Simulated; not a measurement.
**Run report: C$_{2}$H$_{4}$AlF, single-point calculation**

System: C$_{2}$H$_{4}$AlF.
Method: wB97M-V/def2-SVP, RKS.

The geometry was optimised with PBE0/def2-SVP.

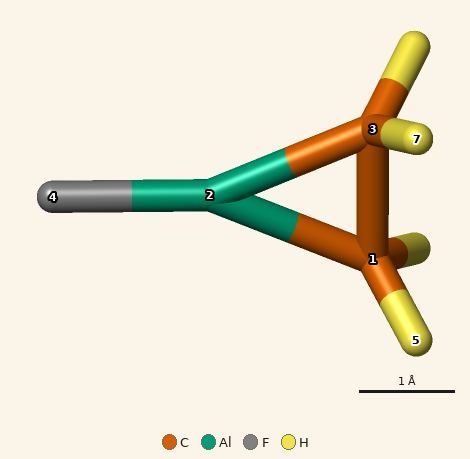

*The structure as given in the input (stick view, seen at a tilt; atoms are numbered from 1 in the order of the input). Sticks mark near contacts.*

Bond lengths as drawn: Al–C 1.89 Å, Al–F 1.66 Å, C–C 1.62 Å and C–H 1.10 Å.

## Summary

```tsv
quantity	value
outcome	converged
total energy	−420.595207 hartree
basis functions	80
SCF solution under orbital rotations	stable
hardware	1 thread of Arm Neoverse V1, 24 GiB of memory available, shared host
wall time	8.1 s
peak memory	0.21 GiB
```

## Input
```yaml
basis:
  gaussian: {orbitals: def2-SVP}
crystal:
  periodic: [false, false, false]
  atoms:
    - {symbol: C, position_ang: [-0.227684, 1.084308, -0.335794]}
    - {symbol: Al, position_ang: [-0.424061, -0.672786, -1.007597]}
    - {symbol: C, position_ang: [0.522872, -0.072428, 0.515649]}
    - {symbol: F, position_ang: [-0.972094, -1.815090, -2.075634]}
    - {symbol: H, position_ang: [0.452697, 1.821586, -0.786098]}
    - {symbol: H, position_ang: [-1.017428, 1.612698, 0.217552]}
    - {symbol: H, position_ang: [1.617644, 0.026817, 0.542226]}
    - {symbol: H, position_ang: [0.146055, -0.191707, 1.541797]}
hamiltonian: {xc: {name: wB97M-V}}
```

Launched with:
```bash
dft run run.yaml --threads 1 --pin off --max-ram 3480MiB --events-out events.jsonl --progress --plain --runs-dir runs
```

## The program's output
```
Functional definition: wB97M-V
  name "wB97M-V"
  parameter omega = 0.3/bohr
  parameter cx = 0.15
  parameter cx01 = 1.007
  parameter cx10 = 0.259
  parameter css00 = 0.443
  parameter css04 = -1.437
  parameter css10 = -4.535
  parameter css20 = -3.390
  parameter css43 = 4.278
  parameter cos00 = 1.000
  parameter cos10 = 1.358
  parameter cos20 = 2.924
  parameter cos21 = -8.812
  parameter cos60 = -1.390
  parameter cos61 = 9.142
  parameter b = 6.0
  parameter c = 0.01
  gx(w, u) = 1 - cx + cx01*u + cx10*w
  gss(w, u) = css00 + css04*u^4 + css10*w + css20*w^2 + css43*w^4*u^3
  gos(w, u) = cos00 + cos10*w + (cos20 + cos21*u)*w^2 + (cos60 + cos61*u)*w^6
  exchange = spin_sum(e_x_unif_sr(omega)*gx(b97_w, b97_u_x)) + cx*exact_x_sr(omega) + exact_x_lr(omega)
  correlation = spin_sum(e_c_pw_mod_same_spin*gss(b97_w, b97_u_same))
      + integral(e_c_pw_mod_opposite_spin*gos(b97_w_opposite, b97_u_opposite)) + vv10(b, c)
903 factors; their error is unknown
227 factors; integrals over basis functions are off by at most 8.4e-6 eV
mean field evaluation 1: about -11439.3048 eV, gradient 4.9e1 eV
mean field evaluation 2: about -11440.3687 eV, gradient 4.8e1 eV
mean field evaluation 4: about -11444.9335 eV, gradient 1.8e0 eV
mean field evaluation 8: about -11444.9786 eV, gradient 4.1e-2 eV
mean field -11444.97858985 eV, -420.5952054918 hartree, gradient 2.6e-5 eV, S^2 0.000000; 0 other end points of the search recorded, 0 dependent functions left out
reference -11444.97863488 eV, -420.5952071469 hartree; 19, 19 occupied and 61, 61 virtual orbitals, 903 factors
Total energy: -11444.97863488 eV, -420.5952071469 hartree
```
